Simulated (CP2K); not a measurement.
**CH6BrGeSi (SMILES [GeH2][CH2][SiH2]Br) at PM6**

What is the vertical ionisation energy of CH6BrGeSi at PM6? 

The calculation is run with CP2K 2026.2.

**1. The system as given**

CH6BrGeSi: 10 atoms, total charge 0, spin state doublet. SMILES: `[GeH2][CH2][SiH2]Br`. The shape comes from GFN2-xTB, which is rough for such elements, and wasn't checked as a minimum. This is one conformer, not always the lowest.

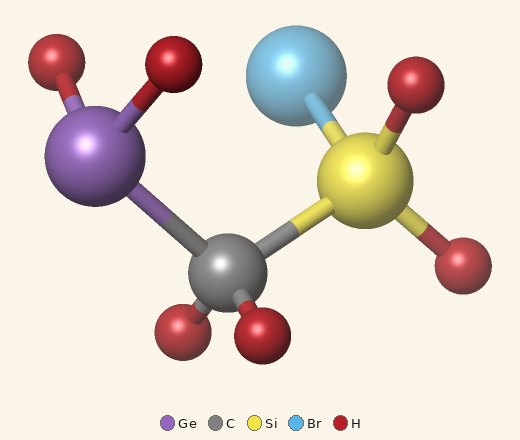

The structure, seen from a chosen angle (germanium purple, carbon grey, silicon yellow, bromine blue, hydrogen red).

**2. Energy and gradient at PM6**

Input file molecule.pdb:

```
HETATM    1 Ge   MOL A   1      -1.855   0.652  -0.170  1.00  0.00          GE
HETATM    2 C    MOL A   1      -0.518  -0.862  -0.034  1.00  0.00           C
HETATM    3 Si   MOL A   1       1.231  -0.222   0.279  1.00  0.00          SI
HETATM    4 Br   MOL A   1       1.918   0.849  -1.534  1.00  0.00          BR
HETATM    5 H    MOL A   1      -1.316   1.603  -1.282  1.00  0.00           H
HETATM    6 H    MOL A   1      -1.565   1.527   1.098  1.00  0.00           H
HETATM    7 H    MOL A   1      -0.818  -1.515   0.786  1.00  0.00           H
HETATM    8 H    MOL A   1      -0.558  -1.452  -0.949  1.00  0.00           H
HETATM    9 H    MOL A   1       1.306   0.744   1.365  1.00  0.00           H
HETATM   10 H    MOL A   1       2.175  -1.324   0.442  1.00  0.00           H
END
```

Input file calc.inp:

```
&GLOBAL
    PROJECT_NAME calc
    RUN_TYPE ENERGY_FORCE
    PRINT_LEVEL MEDIUM
&END

&FORCE_EVAL
    METHOD QUICKSTEP
    &DFT
        MULTIPLICITY 2
        LSD T
        &QS
            METHOD PM6
            EPS_DEFAULT 1.0E-10
            &SE
                &COULOMB
                    CUTOFF [angstrom] 50
                    RC_RANGE [angstrom] 0
                &END
                &EXCHANGE
                    CUTOFF [angstrom] 50
                    RC_RANGE [angstrom] 0
                &END
            &END
        &END
        &POISSON
            PERIODIC NONE
            POISSON_SOLVER ANALYTIC
        &END
        &SCF
            SCF_GUESS ATOMIC
            EPS_SCF 1.0E-07
            MAX_SCF 150
            &DIAGONALIZATION
                ALGORITHM STANDARD
            &END
            &MIXING
                METHOD DIRECT_P_MIXING
                ALPHA 0.4
            &END
        &END
        &PRINT
            &MOMENTS
                PERIODIC F
                REFERENCE COM
                MAX_MOMENT 1
            &END
            &MO ON
                ENERGIES T
                OCCUPATION_NUMBERS T
                NDIGITS 6
                &EACH
                    QS_SCF 0
                &END
                ADD_LAST NUMERIC
            &END
            &HIRSHFELD OFF
            &END
        &END
    &END
    &SUBSYS
        &CELL
            ABC 16 15.1 14.9
            PERIODIC NONE
        &END
        &TOPOLOGY
            COORD_FILE_NAME molecule.pdb
            COORD_FILE_FORMAT PDB
            CONN_FILE_FORMAT OFF
            &CENTER_COORDINATES
            &END
        &END
    &END
    &PRINT
        &FORCES ON
        &END
    &END
&END
```

The run is started by

```
$ OMP_NUM_THREADS=1 cp2k.psmp calc.inp > calc.out
```

Log:

```text
CP2K| version string:                                       CP2K version 2026.2
[...]
 GLOBAL| Method name                                                        CP2K
[...]
 GLOBAL| Run type                                                   ENERGY_FORCE
[...]
                             - Atoms:                                         10
[...]
                             - Spherical basis functions:                     32
[...]
 Number of electrons:                                                         13
[...]
     1 P_Mix/Diag. 0.40E+00    0.0     0.39702190       -16.4124525817 -1.64E+01
[...]
    22 DIIS/Diag.  0.44E-07    0.0     0.00000007       -21.2403772799 -1.78E-13
  *** SCF run converged in    22 steps ***
  Core-core repulsion energy [eV]:                           1215.30655202892399
  Core Hamiltonian energy [eV]:                              -896.49019214670170
  Two-electron integral energy [eV]:                        -1793.59283860493429
  Electronic energy [eV]:                                   -1793.28661144916896
  Total energy [eV]:                                         -577.98005942024486
  Atomic reference energy [eV]:                               585.45260893030024
  Heat of formation [kcal/mol]:                               172.32109905583471
[...]
 SE_DIPOLE| Moment [Debye]          0.24783159       0.52251424      -1.56908860
 SE_DIPOLE| Derivative [a.u.]       0.00000000       0.00000000       0.00000000
 ENERGY| Total FORCE_EVAL ( QS ) energy [hartree]            -21.240377279856268
 FORCES| Atomic forces [hartree/bohr]
 FORCES|   Atom     x               y               z               |f|
 FORCES|      1 -2.09294670E-02  3.49521538E-02 -1.78286008E-03   4.07783550E-02
 FORCES|      2 -5.53371589E-03  3.04173811E-02  3.66736112E-03   3.11334004E-02
 FORCES|      3  5.81480332E-02 -2.45604037E-02 -2.75667639E-03   6.31823271E-02
 FORCES|      4  2.25769887E-03  3.39851046E-03 -4.50310989E-03   6.07660071E-03
 FORCES|      5 -1.54972940E-02 -1.40011270E-02  1.60262051E-03   2.09467437E-02
 FORCES|      6 -1.56620962E-02 -1.37966668E-02 -7.79753775E-03   2.22811774E-02
 FORCES|      7 -3.00448663E-03 -6.93129894E-03  6.58600892E-03   1.00222432E-02
 FORCES|      8 -7.59879360E-04 -5.70025072E-03 -7.11648272E-03   9.14956836E-03
 FORCES|      9 -6.91861107E-05  8.69167261E-04  7.44265048E-03   7.49354953E-03
 FORCES|     10  1.05039318E-03 -4.64746552E-03  4.65802580E-03   6.66329243E-03
 FORCES| Sum    -4.30211422E-16  6.10622664E-16 -4.75314232E-16
 FORCES| Total atomic force                                       8.85361804E-16
[...]
```

Wall time 0.86 s (1 thread of Intel Xeon 6975P-C (Granite Rapids), shared host); peak memory 0.19 GiB.

**3. The singlet cation**

molecule.pdb is that of step 2.

Input file gas.inp:

```
&GLOBAL
  PROJECT_NAME gas
  RUN_TYPE ENERGY_FORCE
  PRINT_LEVEL MEDIUM
&END GLOBAL

&FORCE_EVAL
  METHOD Quickstep
  &DFT
    CHARGE 1
    MULTIPLICITY 1
    &QS
      METHOD PM6
      EPS_DEFAULT 1.0E-10
      &SE
        &COULOMB
          CUTOFF [angstrom] 50
          RC_RANGE [angstrom] 0
        &END COULOMB
        &EXCHANGE
          CUTOFF [angstrom] 50
          RC_RANGE [angstrom] 0
        &END EXCHANGE
      &END SE
    &END QS
    &POISSON
      PERIODIC NONE
      POISSON_SOLVER ANALYTIC
    &END POISSON
    &SCF
      SCF_GUESS ATOMIC
      EPS_SCF 1.0E-07
      MAX_SCF 40
      &OT ON
        MINIMIZER CG
        PRECONDITIONER FULL_ALL
      &END OT
      &OUTER_SCF
        EPS_SCF 1.0E-07
        MAX_SCF 10
      &END OUTER_SCF
    &END SCF
    &PRINT
      &MOMENTS
        PERIODIC F
        REFERENCE COM
        MAX_MOMENT 1
      &END MOMENTS
      &MO_CUBES
        NLUMO 5
        NHOMO -1
        WRITE_CUBE F
      &END MO_CUBES
      &HIRSHFELD OFF
      &END HIRSHFELD
    &END PRINT
  &END DFT
  &SUBSYS
    &CELL
      ABC [angstrom] 16 15.1 14.9
      PERIODIC NONE
    &END CELL
    &TOPOLOGY
      COORD_FILE_NAME molecule.pdb
      COORD_FILE_FORMAT PDB
      CONN_FILE_FORMAT OFF
      &CENTER_COORDINATES
      &END CENTER_COORDINATES
    &END TOPOLOGY
  &END SUBSYS
  &PRINT
    &FORCES ON
    &END FORCES
  &END PRINT
&END FORCE_EVAL
```

The run is started by

```
$ OMP_NUM_THREADS=1 cp2k.psmp gas.inp > gas.out
```

Log:

```text
CP2K| version string:                                       CP2K version 2026.2
[...]
 GLOBAL| Method name                                                        CP2K
[...]
 GLOBAL| Run type                                                   ENERGY_FORCE
[...]
                             - Atoms:                                         10
[...]
                             - Spherical basis functions:                     32
[...]
 Number of electrons:                                                         24
[...]
     1 OT CG       0.15E+00    0.0     0.26396107       -17.2948564891 -1.73E+01
[...]
     4 OT CG       0.34E+00    0.0     0.00000009       -20.9429966797 -5.66E-12
  *** SCF run converged in     4 steps ***
  Core-core repulsion energy [eV]:                           1215.30655202892399
  Core Hamiltonian energy [eV]:                              -872.37763724172908
  Two-electron integral energy [eV]:                        -1825.63367308756960
  Electronic energy [eV]:                                   -1785.19447378551376
  Total energy [eV]:                                         -569.88792175658989
  Atomic reference energy [eV]:                               585.45260893030024
  Heat of formation [kcal/mol]:                               358.93024149586972
[...]
 SE_DIPOLE| Moment [Debye]          9.71379859       0.97938570      -3.45862452
 SE_DIPOLE| Derivative [a.u.]       0.00000000       0.00000000       0.00000000
 *** WARNING in qs_scf_post_se.F:140 :: Printing of MO cube files not ***
 *** implemented for Semi-Empirical method.                           ***
 ENERGY| Total FORCE_EVAL ( QS ) energy [hartree]            -20.942996679652261
 FORCES| Atomic forces [hartree/bohr]
 FORCES|   Atom     x               y               z               |f|
 FORCES|      1  1.66063895E-02  3.42477104E-02  1.74604142E-03   3.81015288E-02
 FORCES|      2 -4.94344015E-02  4.42006844E-02 -1.51324683E-03   6.63306149E-02
 FORCES|      3  8.85091668E-02 -2.01757467E-02 -3.40251975E-03   9.08433295E-02
 FORCES|      4 -3.74255898E-03  8.21835717E-04  5.72169499E-04   3.87421470E-03
 FORCES|      5 -2.53269201E-02 -1.63632753E-02 -1.93264224E-03   3.02149758E-02
 FORCES|      6 -2.57191309E-02 -1.64139535E-02 -6.64880490E-03   3.12265619E-02
 FORCES|      7  1.89879558E-03 -1.13106477E-02  8.17636895E-03   1.40850696E-02
 FORCES|      8  4.18511247E-03 -1.00400793E-02 -7.89907549E-03   1.34429816E-02
 FORCES|      9 -4.89260446E-03  7.84829309E-04  6.20210782E-03   7.93849337E-03
 FORCES|     10 -2.08384850E-03 -5.75135738E-03  4.69960152E-03   7.71406447E-03
 FORCES| Sum    -7.49400542E-16  4.44089210E-16 -3.71230824E-16
 FORCES| Total atomic force                                       9.46904812E-16
[...]
```

Wall time 1.1 s (1 thread of Intel Xeon 6975P-C (Granite Rapids), shared host); peak memory 0.19 GiB.

**4. Results**

At PM6:

```
                                                    quantity           value
                             doublet CH6BrGeSi: total energy    -21.24038 Eh
                            doublet CH6BrGeSi: dipole moment          1.67 D
       doublet CH6BrGeSi: HOMO energy (highest over α and β)        -8.34 eV
doublet CH6BrGeSi: heat of formation at this unrelaxed shape  172.3 kcal/mol
                 doublet CH6BrGeSi: largest force on an atom      3.249 eV/Å
                                singlet cation: total energy    -20.94300 Eh
   singlet cation: heat of formation at this unrelaxed shape  358.9 kcal/mol
                    singlet cation: largest force on an atom      4.671 eV/Å
          vertical ionisation energy (to the singlet cation)        8.092 eV
```

What this shows: Removing an electron at fixed nuclei costs 8.09 eV (187 kcal/mol). The largest force (doublet CH6BrGeSi) is 3.25 eV/Å: the shape isn't a stationary point for this species at this level. Only the singlet of the ionised species was computed; a triplet could lie lower. Mulliken charges (singlet cation) run from -0.82 on C2 to +0.90 on Ge1.
